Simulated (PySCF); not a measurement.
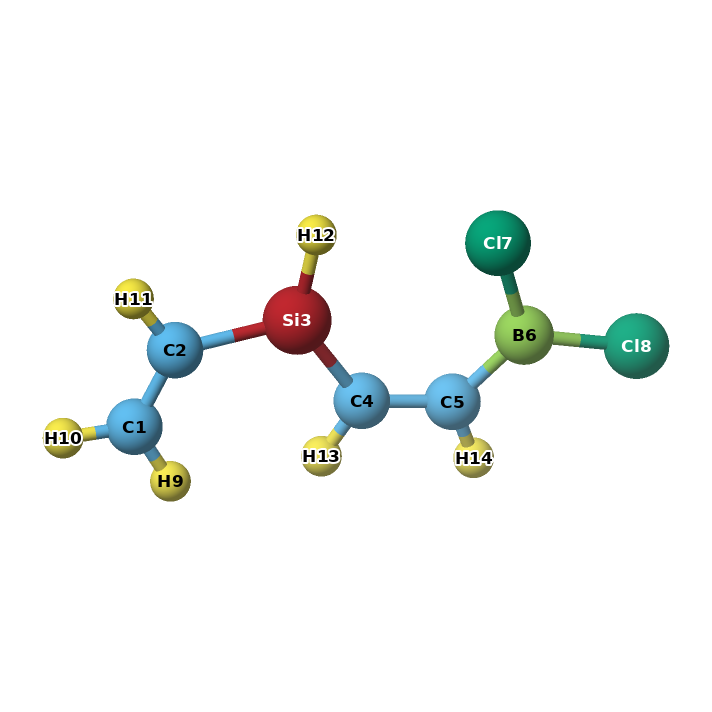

The species is neutral and a spin doublet. The geometry was computed by an optimisation with GFN2-xTB. No frequency run is at hand to confirm it as a minimum. Computed with UKS B3LYP, pcH-1 on B C Cl H Si, non-relativistic (PySCF 2.14.0). Fermi-contact and spin-dipolar terms alone, no spin-orbit part.

Question. Which nucleus has the largest dipolar (anisotropic) hyperfine coupling?

Answer. 29Si at Si3: principal values −126.4, 62.5, 63.9 MHz.

List the isotropic and dipolar parts for the nuclei with the largest dipolar parts, one of each equivalent set.

| atom | isotope | a_iso (MHz) | dipolar part (MHz) |
| --- | --- | --- | --- |
| Si3 | 29Si | −103.9 | −126.4, 62.5, 63.9 |
| C5 | 13C | 16.3 | −23.1, −22.2, 45.3 |
| C1 | 13C | 18.7 | −17.0, −15.9, 32.9 |
| B6 | 11B | −3.0 | −7.6, −5.2, 12.7 |
| H14 | 1H | −19.8 | −11.1, −0.8, 11.9 |
| C2 | 13C | −21.1 | −11.9, 4.7, 7.1 |
| Cl8 | 35Cl | 1.6 | −6.0, −5.3, 11.2 |
| C4 | 13C | −26.0 | −9.0, 2.6, 6.4 |

The geometry is semi-empirical. Around B, Si such bond lengths and angles can be off by a tenth of an ångström or more and by several degrees, and values that hang on the shape move with them.

Timing: the PySCF run behind this (14 atoms in its input) took 92 s on one thread of Arm Neoverse V2, with a peak memory of 1 GiB. The host was shared with other jobs.
